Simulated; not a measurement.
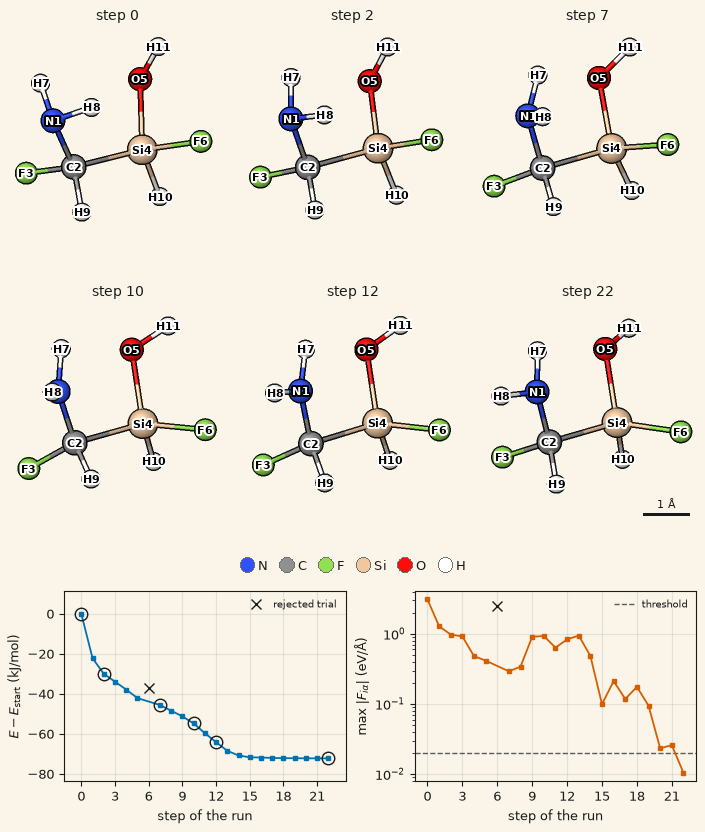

Frames of a relaxation of CH₅F₂NOSi, marked on the history of the run. A ball-and-stick model, seen from a free direction.

The run was meant to prepare an end point of a later path (hydrogen shift) calculation, from a guessed geometry; whether the relaxed structure still is that end point isn't judged here.

Level of theory: RKS LDA/def2-SVP.

The input:
```yaml
crystal:
  periodic: [false, false, false]
  atoms:
    - { symbol: "N", position_ang: [0.0417, -1.7659, 0.0798] }
    - { symbol: C, position_ang: [0.7836, -0.5572, 0.4578] }
    - { symbol: F, position_ang: [1.8987, -0.6068, -0.2894] }
    - { symbol: Si, position_ang: [0.0127, 1.1203, 0.127] }
    - { symbol: O, position_ang: [-0.6277, 1.2806, -1.4443] }
    - { symbol: F, position_ang: [-1.3819, 1.1682, 1.0487] }
    - { symbol: H, position_ang: [-0.066, -1.7196, -0.943] }
    - { symbol: H, position_ang: [-0.9046, -1.6382, 0.4551] }
    - { symbol: H, position_ang: [1.0671, -0.6135, 1.5564] }
    - { symbol: H, position_ang: [0.8005, 2.2695, 0.5011] }
    - { symbol: H, position_ang: [-1.5587, 1.0056, -1.5285] }
basis:
  gaussian: { orbitals: def2-SVP }
hamiltonian:
  xc: lda
relax:
  f_tol: 0.02
  max_steps: 50
```

Command:
```bash
dft run input.yaml --threads 2 --pin off --max-ram 3072MiB --backend cpu --events-out ev --progress --plain --runs-dir out
```

Q: Describe the path.

A: H8 moves most after the best rigid fit: 1.35 Å. Largest moves by element: H 1.35 Å, O 0.57 Å, F 0.41 Å, N 0.33 Å, C 0.17 Å, Si 0.16 Å. Among the contacts that change: N1–C2 1.468 → 1.385 Å, C2–F3 1.343 → 1.421 Å, Si4–H10 1.443 → 1.497 Å, Si4–O5 1.704 → 1.653 Å. Among the angles between lasting bonds that change: C2–Si4–O5 113.7° → 101.6°, N1–C2–Si4 118.9° → 107.8°, C2–N1–H8 105.6° → 116.6°. Among other motions, groups turn about Si4–O5 by about 100°, C2–Si4 by about 20°. The energy falls by 72.2 kJ/mol in 21 accepted moves (22 points after the start). The largest force component goes from 3.1 to 0.01 eV/Å. The line search rejected the trial step at point 6 of the run, counted from 0. Cost: 70 s on 2 threads of Arm Neoverse N1, on a shared host, peak memory 0.17 GiB. From step 0 to 2: H7 moves most (0.37 Å), energy −30.0 kJ/mol. From step 2 to 7: H8 moves most (0.38 Å), energy −15.5 kJ/mol. From step 7 to 10: H8 moves most (0.44 Å), energy −9.22 kJ/mol. From step 10 to 12: H8 moves most (0.28 Å), energy −9.34 kJ/mol. From step 12 to 22: H11 moves most (0.28 Å), energy −8.09 kJ/mol.

```json
{"step": "0", "E − E(0), kJ/mol": "0.00", "largest force component, eV/Å": "3.0994", "note": ""}
{"step": "1", "E − E(0), kJ/mol": "-22.16", "largest force component, eV/Å": "1.2874", "note": ""}
{"step": "2", "E − E(0), kJ/mol": "-29.98", "largest force component, eV/Å": "0.9766", "note": ""}
{"step": "3", "E − E(0), kJ/mol": "-33.86", "largest force component, eV/Å": "0.9198", "note": ""}
{"step": "4", "E − E(0), kJ/mol": "-37.82", "largest force component, eV/Å": "0.4820", "note": ""}
{"step": "5", "E − E(0), kJ/mol": "-42.08", "largest force component, eV/Å": "0.4158", "note": ""}
{"step": "6", "E − E(0), kJ/mol": "-37.12", "largest force component, eV/Å": "2.4676", "note": "rejected"}
{"step": "7", "E − E(0), kJ/mol": "-45.53", "largest force component, eV/Å": "0.2924", "note": ""}
{"step": "8", "E − E(0), kJ/mol": "-48.38", "largest force component, eV/Å": "0.3413", "note": ""}
{"step": "9", "E − E(0), kJ/mol": "-51.19", "largest force component, eV/Å": "0.9075", "note": ""}
{"step": "10", "E − E(0), kJ/mol": "-54.75", "largest force component, eV/Å": "0.9335", "note": ""}
{"step": "11", "E − E(0), kJ/mol": "-59.58", "largest force component, eV/Å": "0.6355", "note": ""}
{"step": "12", "E − E(0), kJ/mol": "-64.08", "largest force component, eV/Å": "0.8344", "note": ""}
{"step": "13", "E − E(0), kJ/mol": "-68.42", "largest force component, eV/Å": "0.9451", "note": ""}
{"step": "14", "E − E(0), kJ/mol": "-70.73", "largest force component, eV/Å": "0.4859", "note": ""}
{"step": "15", "E − E(0), kJ/mol": "-71.65", "largest force component, eV/Å": "0.0994", "note": ""}
{"step": "16", "E − E(0), kJ/mol": "-71.77", "largest force component, eV/Å": "0.2121", "note": ""}
{"step": "17", "E − E(0), kJ/mol": "-71.97", "largest force component, eV/Å": "0.1177", "note": ""}
{"step": "18", "E − E(0), kJ/mol": "-72.09", "largest force component, eV/Å": "0.1759", "note": ""}
{"step": "19", "E − E(0), kJ/mol": "-72.10", "largest force component, eV/Å": "0.0946", "note": ""}
{"step": "20", "E − E(0), kJ/mol": "-72.17", "largest force component, eV/Å": "0.0233", "note": ""}
{"step": "21", "E − E(0), kJ/mol": "-72.17", "largest force component, eV/Å": "0.0259", "note": ""}
{"step": "22", "E − E(0), kJ/mol": "-72.18", "largest force component, eV/Å": "0.0104", "note": ""}
```
